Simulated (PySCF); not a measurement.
C$_{8}$H$_{14}$Si (SMILES C=C/C=C(/C)C[SiH2]C=C)

Input file:

```
{"job": {"kind": "nmr", "xc": "PBE0", "basis": "pcSseg-1"}, "charge": 0, "multiplicity": 1}
C     -1.758014     2.627789    -0.721447
C     -1.236900     1.561623    -0.118850
C     -1.603725     0.207586    -0.453516
C     -1.109538    -0.914266     0.089475
C     -1.581186    -2.260197    -0.369026
C     -0.054703    -0.949889     1.142136
Si     1.702855    -1.009456     0.377062
C      1.991116     0.526858    -0.668173
C      3.076406     1.283579    -0.618105
H     -1.468460     3.631018    -0.459941
H     -2.493669     2.530450    -1.503577
H     -0.495141     1.701986     0.655739
H     -2.361444     0.118196    -1.222996
H     -2.106095    -2.770762     0.439451
H     -2.254634    -2.178624    -1.218549
H     -0.731062    -2.880569    -0.650985
H     -0.130886    -0.085778     1.800704
H     -0.191247    -1.837908     1.760099
H      2.679472    -1.092262     1.469409
H      1.816134    -2.203685    -0.473967
H      1.207378     0.802751    -1.364705
H      3.890501     1.062968     0.054056
H      3.208090     2.155575    -1.241530
```

Command:

```sh
OMP_NUM_THREADS=1 python probes_run.py task.json out
```

Geometry: GFN2-xTB.

Method: PBE0/pcSseg-1, SCF density, gas phase, non-relativistic (PySCF).

Predict the electron density and electron localisation function between the atoms.

C–C (1.33 Å): ρ is about 2.3 e/Å³ halfway; the ELF peaks at about 0.95 between the atoms: a multiple bond.
C–H (1.08 Å): ρ is about 2 e/Å³ halfway; the ELF climbs to about 1 towards the hydrogen, as it does in any bond to H: an ordinary covalent bond to hydrogen.
C–C (1.44 Å): the density is about 1.9 e/Å³ at the midpoint; the ELF peaks at about 0.95 between the atoms, as expected for localised, covalent bonding.
C–C (1.49 Å): ρ at the midpoint is about 1.7 e/Å³; the ELF peaks at about 0.95 between the atoms; a covalent bond.

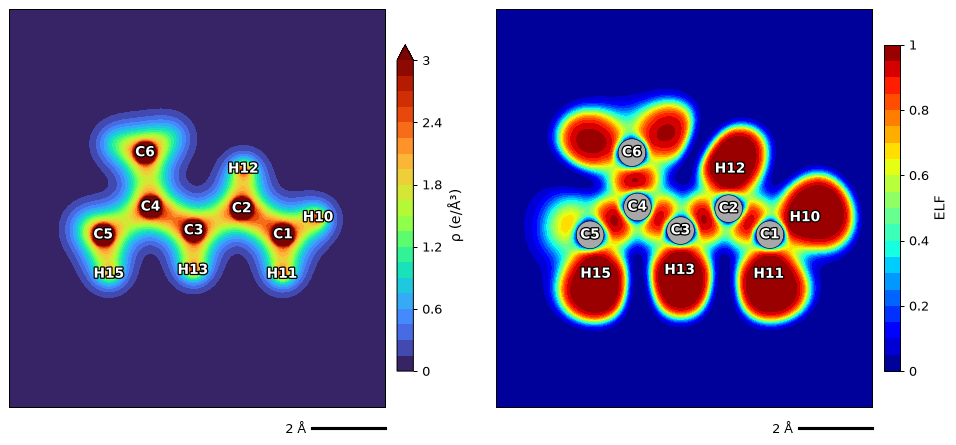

Computed electron density and electron localisation function on the plane of atoms C1, C2 and H12, in this order. Grey discs cover the atomic cores in the ELF map. 

The PBE0/pcSseg-1 NMR shielding run behind this (23 atoms in its input) took 45 s (wall time) on one thread of Intel Xeon 6975P-C, with a peak memory of 1 GiB. The host was shared with other jobs.
